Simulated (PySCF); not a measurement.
**Saddle-point search, with input and output: Si2PH4F3**

Si2PH4F3, SMILES F[Si](F)(F)[SiH2]P, computed with B3LYP-D3(BJ)/def2-SVP saddle search from the GFN2-xTB point and Hessian, gas phase (PySCF 2.14.0).

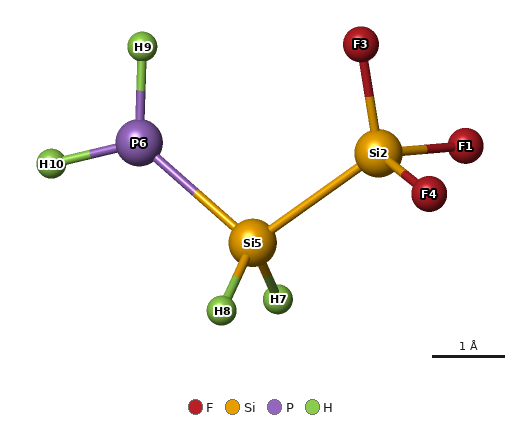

Fig. 1: The input geometry (ball-and-stick view, seen at a tilt; atoms are numbered from 1 in the order of the input).

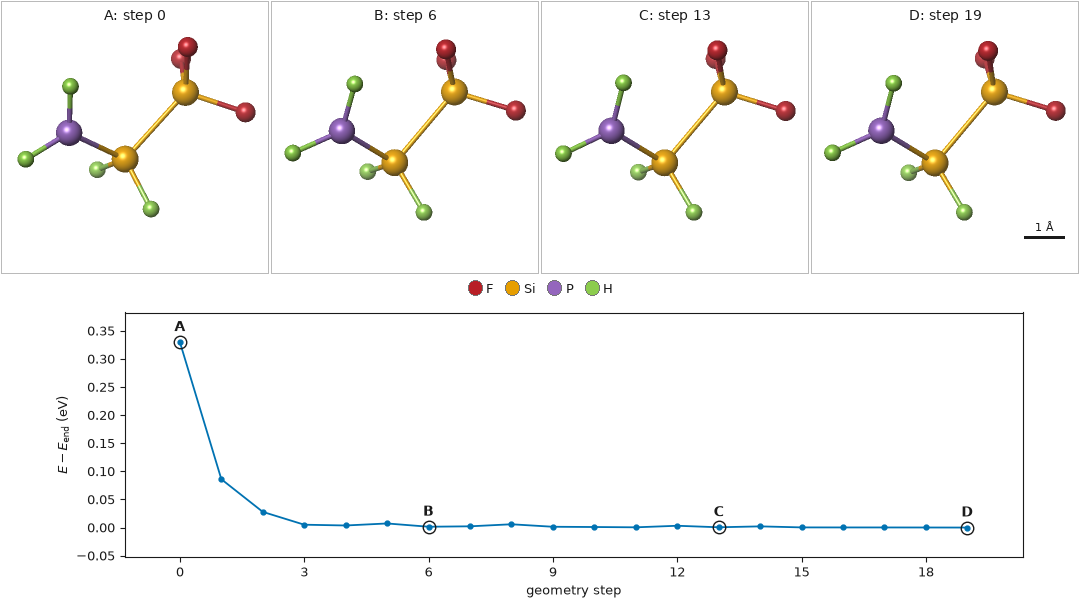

Fig. 2: Frames of the saddle-point search (ball-and-stick view, seen at a tilt) above the curves, on which the letters mark them (steps are counted from 0).

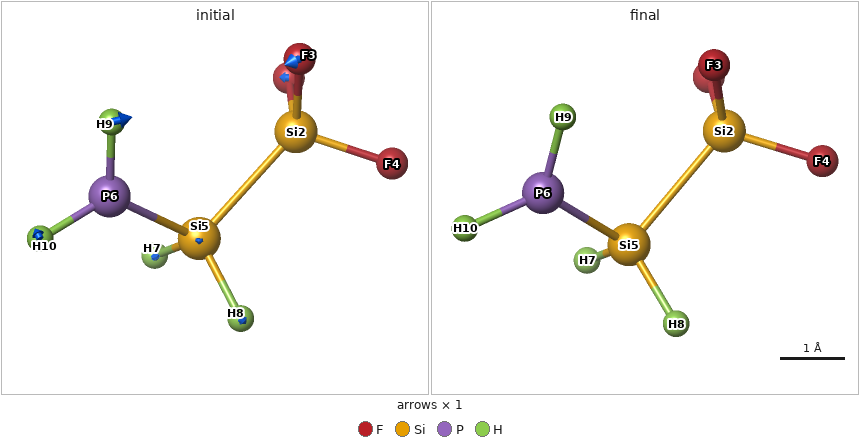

Fig. 3: Before (left) and after (right) the saddle-point search, at one scale (ball-and-stick view, seen at a tilt). The blue arrows give the displacements, at true length. The energy falls by 0.330 eV in 19 geometry steps. The largest force component goes from 1.2 to 0.007 eV/Å. The atom that moves furthest after the best rigid fit is H9 (0.34 Å). By element the largest moves are H 0.34 Å, F 0.30 Å, Si 0.10 Å, P 0.08 Å. Distances before and after: Si2–Si5 2.272 → 2.335 Å, P6–H10 1.350 → 1.398 Å, F1–Si2 1.590 → 1.610 Å, Si5–H7 1.473 → 1.491 Å. Among the angles that change: F3–Si2–Si5 118.9° → 111.0°, H9–P6–H10 106.2° → 114.0°, Si5–P6–H9 126.8° → 120.4°. (Atoms are counted from 1 in the order of the input.)

The input that produced these results follows, with the program's output.

The input:
```
{"job": {"xc": "B3LYP", "basis": "def2-SVP", "kind": "refine"}, "charge": 0, "multiplicity": 1}
F     -2.317755     0.449871     1.460400
Si    -1.596395     0.235092     0.059697
F     -1.584146     1.708099    -0.538234
F     -2.737793    -0.468465    -0.795320
Si     0.349488    -0.935312     0.134459
P      1.932960     0.503825    -0.205754
H      0.527701    -1.592026     1.440452
H      0.377501    -1.989092    -0.894493
H      1.787253     1.825770    -0.437964
H      3.261188     0.262238    -0.223243
```

The first line tells a small driver script what to run in PySCF; the rest is the geometry in Å.

Run as:
```bash
OMP_NUM_THREADS=1 python <driver script> task.json out
```

Log:
```
step      E/eV     max force
  0    -33251.02214   1.3773
  1    -33251.26596   0.6707
  2    -33251.32404   0.4054
  3    -33251.34685   0.1881
  4    -33251.34824   0.2560
  5    -33251.34464   0.3115
  6    -33251.35047   0.0901
  7    -33251.34972   0.1442
  8    -33251.34608   0.2236
  9    -33251.35052   0.1333
 10    -33251.35096   0.1061
 11    -33251.35150   0.0409
 12    -33251.34873   0.1835
 13    -33251.35143   0.0260
 14    -33251.34982   0.0935
 15    -33251.35165   0.0214
 16    -33251.35172   0.0177
 17    -33251.35174   0.0297
 18    -33251.35182   0.0351
 19    -33251.35193   0.0104
```

Trajectory as extended XYZ (Å, eV, eV/Å), 20 frames, from step=0 to step=19:
```
10
Properties=species:S:1:pos:R:3:forces:R:3 step=0 energy=-33251.02214
F    -2.3178    0.4499    1.4604    0.0940  -0.1480   1.1780
Si   -1.5964    0.2351    0.0597   -1.0930   0.5100   0.0020
F    -1.5841    1.7081   -0.5382    0.7600   0.8840  -0.4820
F    -2.7378   -0.4685   -0.7953   -0.3260  -0.9120  -0.6960
Si    0.3495   -0.9353    0.1345    0.9500  -0.2400  -0.0380
P     1.9330    0.5038   -0.2058   -0.6570  -0.2610   0.0730
H     0.5277   -1.5920    1.4405   -0.1840  -0.1790   0.3370
H     0.3775   -1.9891   -0.8945   -0.2160  -0.2700  -0.2360
H     1.7873    1.8258   -0.4380   -0.5590   1.2310  -0.2070
H     3.2612    0.2622   -0.2232    1.2310  -0.6140   0.0680
10
Properties=species:S:1:pos:R:3:forces:R:3 step=1 energy=-33251.26596
F    -2.2479    0.4699    1.5098    0.0210  -0.0490   0.4420
Si   -1.6110    0.2398    0.0591   -0.4510   0.3590   0.0480
F    -1.4948    1.7040   -0.5829    0.3310   0.2910  -0.1950
F    -2.7456   -0.5082   -0.7836   -0.2180  -0.3730  -0.2900
Si    0.3563   -0.9408    0.1166    0.4900  -0.2220  -0.0420
P     1.9181    0.5304   -0.2016   -0.2070  -0.0890   0.0280
H     0.5025   -1.6202    1.4234   -0.0880  -0.0910   0.2080
H     0.3419   -1.9971   -0.9225   -0.1100  -0.1360  -0.1440
H     1.7152    1.8619   -0.4666   -0.3280   0.5720  -0.1230
H     3.2653    0.2603   -0.1517    0.5590  -0.2630   0.0680
10
Properties=species:S:1:pos:R:3:forces:R:3 step=2 energy=-33251.32404
F    -2.2522    0.4543    1.5138    0.0090  -0.0030   0.2970
Si   -1.6023    0.2422    0.0639   -0.1790   0.3480  -0.1060
F    -1.4066    1.7154   -0.5600    0.1410   0.0100  -0.0370
F    -2.7365   -0.4749   -0.8153   -0.1070  -0.1950  -0.1810
Si    0.3699   -0.9636    0.1234    0.2750  -0.1800   0.0060
P     1.9153    0.5285   -0.2106   -0.2290   0.1650  -0.0300
H     0.4899   -1.6301    1.4459   -0.0340  -0.0570   0.0940
H     0.3247   -2.0270   -0.9146   -0.0500  -0.0790  -0.0620
H     1.6179    1.8588   -0.4893   -0.1240   0.1150  -0.0280
H     3.2800    0.2964   -0.1571    0.2990  -0.1240   0.0470
10
Properties=species:S:1:pos:R:3:forces:R:3 step=3 energy=-33251.34685
F    -2.2054    0.4627    1.5229    0.0110  -0.0150  -0.0350
Si   -1.5741    0.2544    0.0550   -0.1560  -0.0470   0.0940
F    -1.3311    1.7272   -0.5489    0.0850   0.0800  -0.0590
F    -2.7154   -0.4333   -0.8509    0.0100  -0.0130   0.0080
Si    0.3815   -1.0102    0.1313    0.0330   0.0900  -0.0420
P     1.8725    0.5460   -0.2124    0.0050  -0.1190   0.0560
H     0.4847   -1.6662    1.4653    0.0160  -0.0020   0.0110
H     0.3157   -2.0796   -0.9049    0.0250  -0.0160  -0.0130
H     1.5191    1.8631   -0.5046   -0.0670   0.0220  -0.0200
H     3.2525    0.3358   -0.1528    0.0370   0.0210   0.0010
10
Properties=species:S:1:pos:R:3:forces:R:3 step=4 energy=-33251.34824
F    -2.2119    0.4760    1.5203   -0.0080  -0.0120   0.0120
Si   -1.5658    0.2550    0.0635    0.0240   0.2000  -0.1580
F    -1.2476    1.7280   -0.5336   -0.0710  -0.1900   0.0750
F    -2.7137   -0.3902   -0.8672    0.0540   0.0250   0.0420
Si    0.3798   -1.0326    0.1339    0.0660   0.0020  -0.0020
P     1.8604    0.5277   -0.2172   -0.0300   0.2210  -0.0540
H     0.4992   -1.6848    1.4670   -0.0100  -0.0280   0.0340
H     0.3183   -2.1042   -0.9002   -0.0090  -0.0240  -0.0080
H     1.4269    1.8286   -0.5218    0.0790  -0.1730   0.0420
H     3.2545    0.3966   -0.1448   -0.0950  -0.0230   0.0180
10
Properties=species:S:1:pos:R:3:forces:R:3 step=5 energy=-33251.34464
F    -2.1945    0.4569    1.5220    0.0120   0.0230   0.0000
Si   -1.5384    0.2676    0.0638   -0.1430  -0.2380   0.0560
F    -1.2169    1.7424   -0.4980    0.0330   0.1340  -0.0570
F    -2.6882   -0.3473   -0.8842    0.0240   0.0130  -0.0030
Si    0.3853   -1.0558    0.1331   -0.0560   0.0950  -0.0850
P     1.8219    0.5442   -0.2275    0.2150  -0.1950   0.1130
H     0.5199   -1.7039    1.4684    0.0110   0.0330   0.0140
H     0.3054   -2.1401   -0.8927    0.0280   0.0470   0.0200
H     1.3930    1.8169   -0.5998   -0.0180   0.0420  -0.0160
H     3.2125    0.4191   -0.0850   -0.1050   0.0460  -0.0420
10
Properties=species:S:1:pos:R:3:forces:R:3 step=6 energy=-33251.35047
F    -2.2147    0.4316    1.5310   -0.0190   0.0060  -0.0510
Si   -1.5714    0.2573    0.0648    0.0110   0.0320   0.0010
F    -1.2705    1.7436   -0.4921   -0.0180  -0.0380  -0.0020
F    -2.7091   -0.3765   -0.8846    0.0240   0.0220   0.0340
Si    0.3796   -1.0221    0.1278    0.0040  -0.0400  -0.0150
P     1.8603    0.5323   -0.2332    0.0770   0.0340  -0.0080
H     0.5132   -1.6618    1.4671   -0.0100  -0.0090   0.0120
H     0.3087   -2.1073   -0.8946    0.0020   0.0030   0.0100
H     1.4573    1.8203   -0.5970    0.0160  -0.0290   0.0220
H     3.2468    0.3825   -0.0893   -0.0880   0.0190  -0.0040
10
Properties=species:S:1:pos:R:3:forces:R:3 step=7 energy=-33251.34972
F    -2.2257    0.4638    1.5171    0.0300   0.0350   0.0610
Si   -1.5636    0.2633    0.0652   -0.0510  -0.1310  -0.0320
F    -1.2807    1.7328   -0.5330    0.0310   0.0720  -0.0140
F    -2.6993   -0.4062   -0.8594   -0.0180  -0.0120  -0.0490
Si    0.3841   -1.0247    0.1339   -0.0080   0.0650   0.0090
P     1.8613    0.5398   -0.2183   -0.0340  -0.1080   0.0590
H     0.4943   -1.6802    1.4694    0.0140   0.0120  -0.0070
H     0.3165   -2.0993   -0.8986    0.0060   0.0070  -0.0020
H     1.4686    1.8418   -0.5203   -0.0490   0.0630  -0.0270
H     3.2446    0.3688   -0.1561    0.0770  -0.0030   0.0030
10
Properties=species:S:1:pos:R:3:forces:R:3 step=8 energy=-33251.34608
F    -2.1707    0.5061    1.5138   -0.0090  -0.0700  -0.1330
Si   -1.5615    0.2538    0.0403   -0.0300   0.0910   0.2020
F    -1.2651    1.7171   -0.5728    0.0100  -0.0040  -0.0460
F    -2.7254   -0.4035   -0.8576    0.0120  -0.0190   0.0220
Si    0.3840   -1.0346    0.1421    0.0110  -0.0180  -0.0050
P     1.8544    0.5345   -0.2016   -0.0020   0.1010  -0.0270
H     0.4749   -1.6970    1.4768   -0.0090   0.0190  -0.0200
H     0.3407   -2.1042   -0.8950    0.0120  -0.0130  -0.0160
H     1.4225    1.8466   -0.4317    0.0490  -0.0850  -0.0010
H     3.2461    0.3812   -0.2142   -0.0440  -0.0010   0.0250
10
Properties=species:S:1:pos:R:3:forces:R:3 step=9 energy=-33251.35052
F    -2.1980    0.4722    1.5229   -0.0030  -0.0440  -0.0640
Si   -1.5673    0.2554    0.0556   -0.0120   0.0500   0.1230
F    -1.2765    1.7297   -0.5312    0.0230   0.0230  -0.0520
F    -2.7160   -0.3961   -0.8650   -0.0120  -0.0220  -0.0050
Si    0.3825   -1.0264    0.1324    0.0110  -0.0210  -0.0080
P     1.8618    0.5330   -0.2186   -0.0290   0.0570  -0.0210
H     0.4990   -1.6806    1.4674   -0.0090   0.0040   0.0000
H     0.3171   -2.1009   -0.9001    0.0110  -0.0070  -0.0010
H     1.4480    1.8325   -0.5273    0.0200  -0.0390   0.0130
H     3.2493    0.3811   -0.1360   -0.0010  -0.0020   0.0160
10
Properties=species:S:1:pos:R:3:forces:R:3 step=10 energy=-33251.35096
F    -2.2083    0.4700    1.5237   -0.0010   0.0190   0.0170
Si   -1.5671    0.2562    0.0637    0.0280   0.0570  -0.0850
F    -1.2582    1.7246   -0.5391   -0.0410  -0.0720   0.0470
F    -2.7179   -0.3936   -0.8573    0.0050  -0.0030  -0.0050
Si    0.3817   -1.0283    0.1298    0.0010   0.0190   0.0120
P     1.8543    0.5389   -0.2188    0.0180  -0.0530   0.0230
H     0.5019   -1.6813    1.4649    0.0000  -0.0020   0.0000
H     0.3221   -2.1019   -0.9034    0.0000  -0.0090  -0.0050
H     1.4512    1.8365   -0.5311   -0.0220   0.0390  -0.0130
H     3.2403    0.3789   -0.1325    0.0120   0.0060   0.0080
10
Properties=species:S:1:pos:R:3:forces:R:3 step=11 energy=-33251.35150
F    -2.2030    0.4701    1.5251    0.0050   0.0090  -0.0020
Si   -1.5655    0.2599    0.0620   -0.0100  -0.0390   0.0070
F    -1.2722    1.7289   -0.5368    0.0060   0.0290  -0.0110
F    -2.7147   -0.3968   -0.8553   -0.0090  -0.0110  -0.0140
Si    0.3819   -1.0272    0.1276    0.0050   0.0010   0.0060
P     1.8601    0.5345   -0.2190    0.0070   0.0280  -0.0030
H     0.5002   -1.6817    1.4621   -0.0010   0.0010   0.0010
H     0.3163   -2.1015   -0.9055    0.0040   0.0010   0.0010
H     1.4492    1.8312   -0.5398    0.0140  -0.0250   0.0080
H     3.2475    0.3828   -0.1204   -0.0190   0.0070   0.0070
10
Properties=species:S:1:pos:R:3:forces:R:3 step=12 energy=-33251.34873
F    -2.1971    0.4482    1.5379   -0.0140  -0.0460  -0.0620
Si   -1.5747    0.2510    0.0644    0.0180   0.1710   0.0640
F    -1.2788    1.7386   -0.4981   -0.0200  -0.1190  -0.0300
F    -2.7302   -0.3852   -0.8607    0.0210   0.0120   0.0170
Si    0.3803   -1.0240    0.1139   -0.0160  -0.0120  -0.0140
P     1.8617    0.5364   -0.2310    0.1220  -0.0180   0.0290
H     0.5210   -1.6697    1.4505   -0.0010   0.0050  -0.0030
H     0.3005   -2.1042   -0.9128    0.0200   0.0010   0.0030
H     1.4736    1.8161   -0.6356   -0.0030  -0.0190   0.0190
H     3.2435    0.3929   -0.0287   -0.1270   0.0230  -0.0230
10
Properties=species:S:1:pos:R:3:forces:R:3 step=13 energy=-33251.35143
F    -2.2000    0.4721    1.5256   -0.0090  -0.0060  -0.0030
Si   -1.5690    0.2571    0.0604    0.0070   0.0250  -0.0010
F    -1.2796    1.7282   -0.5391   -0.0010  -0.0220  -0.0080
F    -2.7195   -0.4034   -0.8530    0.0010  -0.0040  -0.0010
Si    0.3820   -1.0245    0.1268    0.0010   0.0030  -0.0040
P     1.8626    0.5360   -0.2172    0.0040  -0.0120   0.0120
H     0.4984   -1.6797    1.4611    0.0010   0.0010   0.0010
H     0.3164   -2.0980   -0.9072    0.0080  -0.0010   0.0010
H     1.4599    1.8336   -0.5363   -0.0090   0.0140  -0.0050
H     3.2488    0.3785   -0.1210   -0.0030   0.0020   0.0080
10
Properties=species:S:1:pos:R:3:forces:R:3 step=14 energy=-33251.34982
F    -2.1827    0.4948    1.5243   -0.0070  -0.0480  -0.0060
Si   -1.5548    0.2556    0.0609    0.0080   0.0780   0.0510
F    -1.2312    1.7220   -0.5344   -0.0200  -0.0140  -0.0380
F    -2.7183   -0.3779   -0.8532   -0.0230  -0.0200  -0.0220
Si    0.3820   -1.0454    0.1239    0.0070   0.0010  -0.0080
P     1.8409    0.5355   -0.2181    0.0340  -0.0240   0.0010
H     0.5101   -1.7006    1.4566   -0.0050   0.0010   0.0050
H     0.3161   -2.1182   -0.9118    0.0100   0.0110   0.0080
H     1.4090    1.8189   -0.5544    0.0040   0.0210   0.0000
H     3.2289    0.4153   -0.0938   -0.0080  -0.0060   0.0080
10
Properties=species:S:1:pos:R:3:forces:R:3 step=15 energy=-33251.35165
F    -2.1964    0.4711    1.5290   -0.0010   0.0080  -0.0060
Si   -1.5677    0.2583    0.0625   -0.0090  -0.0190  -0.0040
F    -1.2762    1.7266   -0.5404    0.0030   0.0130  -0.0050
F    -2.7227   -0.3977   -0.8487    0.0010  -0.0110  -0.0020
Si    0.3813   -1.0262    0.1233    0.0040   0.0030   0.0000
P     1.8612    0.5351   -0.2190   -0.0070   0.0010   0.0000
H     0.5029   -1.6816    1.4568   -0.0010   0.0000   0.0030
H     0.3154   -2.0991   -0.9112    0.0040  -0.0020   0.0000
H     1.4563    1.8290   -0.5528    0.0000   0.0040   0.0030
H     3.2459    0.3844   -0.0996    0.0070   0.0040   0.0090
10
Properties=species:S:1:pos:R:3:forces:R:3 step=16 energy=-33251.35172
F    -2.1923    0.4785    1.5311   -0.0010  -0.0060   0.0040
Si   -1.5684    0.2574    0.0638    0.0060   0.0100   0.0020
F    -1.2755    1.7251   -0.5413   -0.0050  -0.0080  -0.0150
F    -2.7274   -0.4010   -0.8399   -0.0060  -0.0080  -0.0100
Si    0.3809   -1.0273    0.1176    0.0020  -0.0010   0.0030
P     1.8611    0.5354   -0.2184    0.0040   0.0070   0.0020
H     0.5064   -1.6846    1.4498   -0.0010   0.0000   0.0020
H     0.3129   -2.0990   -0.9185    0.0050   0.0040   0.0020
H     1.4575    1.8260   -0.5675    0.0030  -0.0040   0.0060
H     3.2449    0.3894   -0.0767   -0.0080   0.0050   0.0050
10
Properties=species:S:1:pos:R:3:forces:R:3 step=17 energy=-33251.35174
F    -2.1769    0.4806    1.5399    0.0000   0.0110  -0.0220
Si   -1.5698    0.2579    0.0652   -0.0160  -0.0250   0.0010
F    -1.2834    1.7207   -0.5533    0.0000   0.0090   0.0000
F    -2.7397   -0.4010   -0.8255    0.0080  -0.0090   0.0120
Si    0.3794   -1.0272    0.1090    0.0010   0.0040  -0.0020
P     1.8629    0.5349   -0.2168    0.0240   0.0060   0.0010
H     0.5123   -1.6873    1.4387   -0.0020   0.0000   0.0020
H     0.3071   -2.0954   -0.9305    0.0090   0.0020   0.0010
H     1.4645    1.8195   -0.5932    0.0030  -0.0020   0.0080
H     3.2435    0.3972   -0.0335   -0.0270   0.0050   0.0000
10
Properties=species:S:1:pos:R:3:forces:R:3 step=18 energy=-33251.35182
F    -2.1857    0.4873    1.5327    0.0120   0.0020  -0.0110
Si   -1.5695    0.2567    0.0631   -0.0280  -0.0180   0.0110
F    -1.2822    1.7172   -0.5594    0.0030   0.0230  -0.0080
F    -2.7356   -0.4082   -0.8273    0.0040  -0.0160  -0.0040
Si    0.3809   -1.0252    0.1159    0.0040   0.0000  -0.0040
P     1.8632    0.5367   -0.2146    0.0000   0.0110  -0.0060
H     0.5039   -1.6872    1.4457    0.0010  -0.0020   0.0040
H     0.3156   -2.0921   -0.9251    0.0040   0.0000   0.0030
H     1.4631    1.8310   -0.5558    0.0070  -0.0130   0.0080
H     3.2464    0.3838   -0.0752   -0.0070   0.0120   0.0070
10
Properties=species:S:1:pos:R:3:forces:R:3 step=19 energy=-33251.35193
F    -2.1815    0.4919    1.5333   -0.0020  -0.0010  -0.0030
Si   -1.5706    0.2575    0.0624    0.0070  -0.0020   0.0010
F    -1.2861    1.7182   -0.5627   -0.0060  -0.0060  -0.0060
F    -2.7358   -0.4142   -0.8236   -0.0050  -0.0050  -0.0020
Si    0.3801   -1.0249    0.1139    0.0060   0.0020   0.0030
P     1.8642    0.5362   -0.2126   -0.0020   0.0030   0.0000
H     0.5020   -1.6886    1.4433    0.0000   0.0000   0.0010
H     0.3148   -2.0915   -0.9273    0.0040   0.0010  -0.0010
H     1.4656    1.8301   -0.5535   -0.0030   0.0050   0.0000
H     3.2473    0.3854   -0.0732    0.0010   0.0030   0.0070
```

Summary:

- outcome: converged
- total energy: −1221.964655 hartree
- hardware: 1 CPU thread, shared host
- wall time: 2.3 min
- peak memory: 0.57 GiB

Hardware used: one thread of Arm Neoverse V1. The machine was shared with other jobs.
